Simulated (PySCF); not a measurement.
```xyz
15
charge 1, multiplicity 1
C    -2.2367   -0.0056    0.4679
N    -1.0596   -0.3154   -0.3641
C     0.2136    0.3052    0.1080
O     1.1784   -0.1032   -0.7983
C     2.5184   -0.0363   -0.3204
H    -3.1194   -0.4994    0.0681
H    -2.4095    1.0690    0.4807
H    -2.0697   -0.3483    1.4874
H    -1.2085   -0.0011   -1.3332
H    -0.9079   -1.3333   -0.4128
H     0.4276   -0.0441    1.1308
H     0.0832    1.4000    0.1198
H     3.1425   -0.3301   -1.1594
H     2.6681   -0.7274    0.5132
H     2.7752    0.9781   -0.0098
```

Geometry: an image of a reaction path computed with GFN2-xTB, not a minimum.

Describe the molecule in this file.

Formula C₃H₁₀NO⁺. Its SMILES string is `C[NH2+]COC`. It has no ring. Among its groups: ether. Coordination: 3 C tetrahedral; 1 N tetrahedral; 1 O bent.

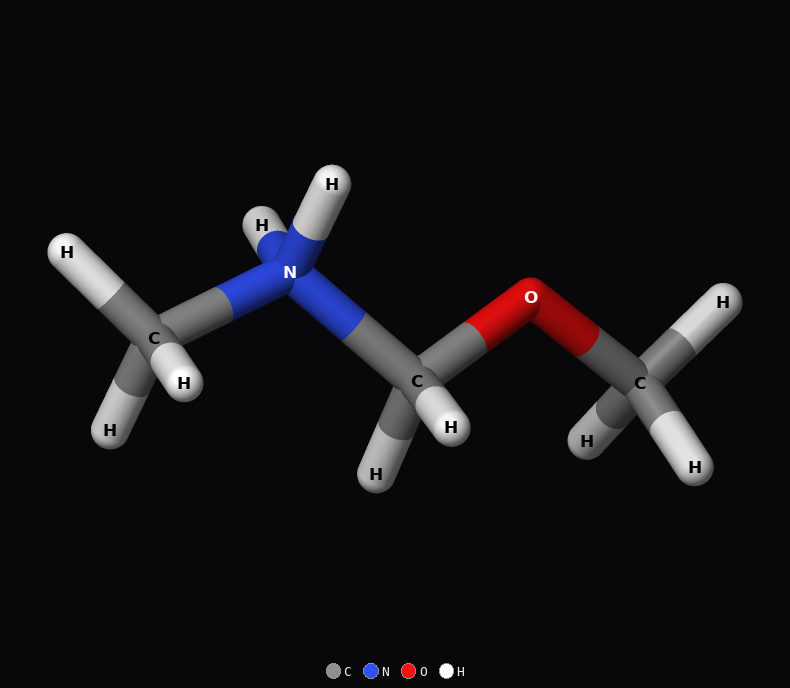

The PBE0/pcSseg-1 NMR shielding run behind this (15 atoms in its input) took 43 s of wall time on one thread (processor not recorded).
